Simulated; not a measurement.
# Calculations on SiNH4Cl

Part 1: Relaxation

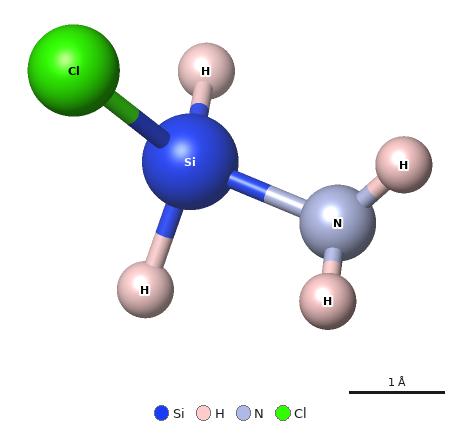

SiNH$_{4}$Cl, before the relaxation. Style: ball-and-stick. Shown from a free direction.

The run was meant to prepare an end point of a later path (reaction) calculation, from a guessed geometry; whether the relaxed structure still is that end point isn't judged here.

The calculation used RKS PBE0-D4/cc-pVDZ.

Input
```yaml
crystal:
  periodic: [false, false, false]
  atoms:
    - { symbol: Si, position_ang: [0.174963, -0.010885, 0.270419] }
    - { symbol: H, position_ang: [0.178434, 0.324442, 1.688238] }
    - { symbol: "N", position_ang: [1.932639, -0.204532, 0.293259] }
    - { symbol: H, position_ang: [2.446636, -0.371584, -0.569886] }
    - { symbol: H, position_ang: [2.401546, 0.534019, 0.812816] }
    - { symbol: Cl, position_ang: [-0.638194, 1.532829, -0.886058] }
    - { symbol: H, position_ang: [-0.509723, -1.257588, -0.16109] }
basis:
  gaussian: { orbitals: cc-pVDZ }
hamiltonian:
  xc: pbe0
  dispersion: d4
relax:
  f_tol: 0.03
  max_steps: 50
```

Launched with:
```bash
dft run input.yaml --threads 1 --pin off --max-ram 2048MiB --backend cpu --events-out ev --progress --plain --runs-dir out
```

Predict the outcome.

After 5 geometry steps the energy has fallen by 0.233 eV. The largest force component goes from 1.6 to 0.011 eV/Å. The atom that moves furthest after the best rigid fit is H2 (0.33 Å). Largest moves by element: H 0.33 Å, Cl 0.11 Å, Si 0.10 Å, N 0.04 Å. Some distances before and after: Si1–N3 1.768 → 1.729 Å, Si1–H2 1.457 → 1.490 Å, Si1–Cl6 2.093 → 2.105 Å. Bond angles that change, for instance: H2–Si1–N3 90.6° → 108.3°, H2–Si1–Cl6 111.6° → 105.8°, H2–Si1–H7 118.5° → 113.5°.

Final geometry:

```xyz
7

Si    0.2375   -0.0056    0.3489
H    -0.1454    0.3115    1.7537
N     1.9567   -0.1742    0.2789
H     2.3587   -0.4587   -0.6109
H     2.5125    0.5820    0.6708
Cl   -0.5534    1.5512   -0.8267
H    -0.3803   -1.2595   -0.1670
```

The end point in the same view:

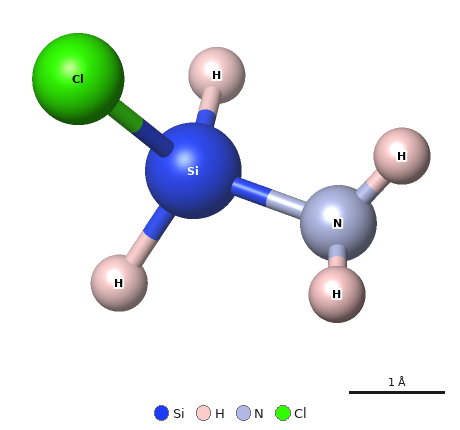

Part 2: Relaxation

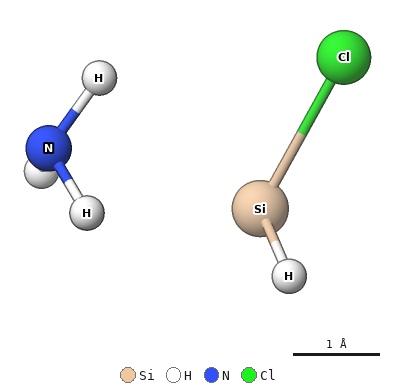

SiNH4Cl, before the relaxation. The picture is a ball-and-stick view, seen at a tilt.

The run was meant to prepare an end point of a later path (reaction) calculation, from a guessed geometry; whether the relaxed structure still is that end point isn't judged here.

Theory: RKS PBE0-D4/cc-pVDZ.

Input
```yaml
crystal:
  periodic: [false, false, false]
  atoms:
    - { symbol: Si, position_ang: [-0.762926, -0.056681, 0.312363] }
    - { symbol: H, position_ang: [1.559929, -0.0323, 1.614517] }
    - { symbol: "N", position_ang: [2.20263, 0.011945, 0.801632] }
    - { symbol: H, position_ang: [2.025954, -0.79028, 0.19736] }
    - { symbol: H, position_ang: [1.997413, 0.863666, 0.277854] }
    - { symbol: Cl, position_ang: [-0.662041, 1.628538, -0.979306] }
    - { symbol: H, position_ang: [-0.374658, -1.078188, -0.77672] }
basis:
  gaussian: { orbitals: cc-pVDZ }
hamiltonian:
  xc: pbe0
  dispersion: d4
relax:
  f_tol: 0.03
  max_steps: 50
```

Run as
```bash
dft run input.yaml --threads 1 --pin off --max-ram 2048MiB --backend cpu --events-out ev --progress --plain --runs-dir out
```

Where does the relaxation end?

After 15 accepted moves (17 points after the start) the energy has fallen by 1.032 eV. The largest force component goes from 0.84 to 0.024 eV/Å. The line search rejected the trial steps at points 5, 16 of the run, counted from 0. The forces were under the threshold at step 11 (counted from 0), but the run went on from there. The largest move after the best rigid fit is that of N3, 0.70 Å. By element the largest moves are N 0.70 Å, H 0.53 Å, Cl 0.50 Å, Si 0.34 Å. Some distances before and after: Si1–N3 3.006 → 2.075 Å, Si1–Cl6 2.126 → 2.190 Å, H2–N3 1.037 → 1.022 Å. Cost: 50 s on 1 thread of Arm Neoverse V1, with other jobs on the host, peak memory 0.14 GiB.

Final geometry:

```xyz
7

Si   -0.5090   -0.2870    0.2954
H     1.6947    0.4613    1.5082
N     1.5231   -0.0382    0.6334
H     2.0324   -0.9241    0.6769
H     1.9218    0.5262   -0.1214
Cl   -0.5722    1.7516   -0.5034
H    -0.1045   -0.9430   -1.0414
```

After the run, drawn alike:

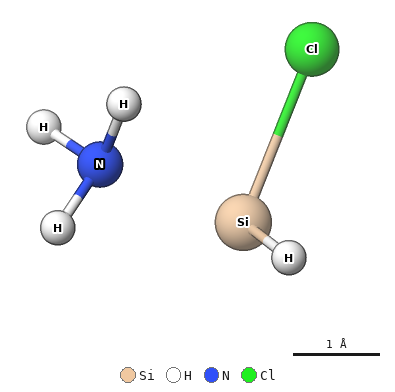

Limits of the set-up: the start holds two separate molecules, 2.6 Å apart at their closest, whose relative position is a soft coordinate.

Part 3: Path

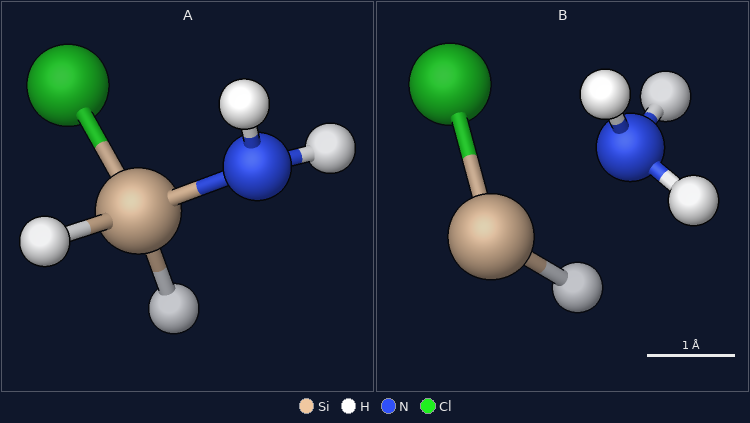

The two relaxed end points of a path for SiNH$_{4}$Cl. The picture is a ball-and-stick view, seen from a free direction.

Theory: RKS PBE0-D4/cc-pVDZ.

Run with 5 movable images; climbing image; force threshold 0.03 eV/Å; iteration limit 60.

Start:
```xyz
7

Si    0.2374   -0.0042    0.3491
H    -0.1445    0.3144    1.7538
N     1.9561   -0.1766    0.2788
H     2.3574   -0.4623   -0.6110
H     2.5137    0.5786    0.6702
Cl   -0.5504    1.5538   -0.8271
H    -0.3833   -1.2570   -0.1662
```

End:
```xyz
7

Si   -0.4622   -0.4380    0.1948
H     1.5580    0.5191    1.5694
N     1.5021    0.0259    0.6762
H     2.1036   -0.7990    0.7392
H     1.8842    0.6497   -0.0393
Cl   -0.7007    1.6004   -0.5705
H     0.1013   -1.0114   -1.1222
```

Question: What barrier does the band find between them, and by what path?

Answer: The highest point, image 3, lies 281.5 kJ/mol above the start and 173.9 kJ/mol above the end; the end is at +107.6 kJ/mol relative to the start. A hydrogen atom shifts from one atom to another. Breaking: Si1–H2 (1.49 → 1.63 at the top → 2.62 Å). Forming: H2–N3 (2.61 → 1.40 at the top → 1.02 Å). The band converged in 16 iterations. The largest component of the band force went from 6.4 to 0.0081 eV/Å. The climbing image converged on the top of the path. Its vibrational analysis gives one imaginary mode (1510i cm⁻¹), as a transition state must have.

Energies of the converged images:

| image | path (Å) | E (kJ/mol) |
| --- | --- | --- |
| 0 | 0.00 | 0.0 |
| 1 | 0.52 | 31.6 |
| 2 | 1.05 | 157.4 |
| 3 | 1.57 | 281.5 |
| 4 | 2.53 | 118.1 |
| 5 | 3.48 | 110.3 |
| 6 | 4.44 | 107.6 |

The geometry at the top of the path:

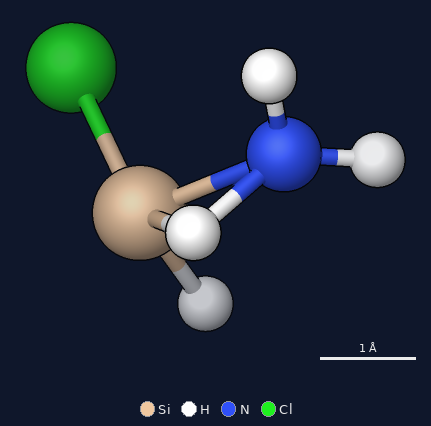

The run took 3.4 min on 1 thread of Arm Neoverse V1, with other jobs on the host, peak memory 0.14 GiB.
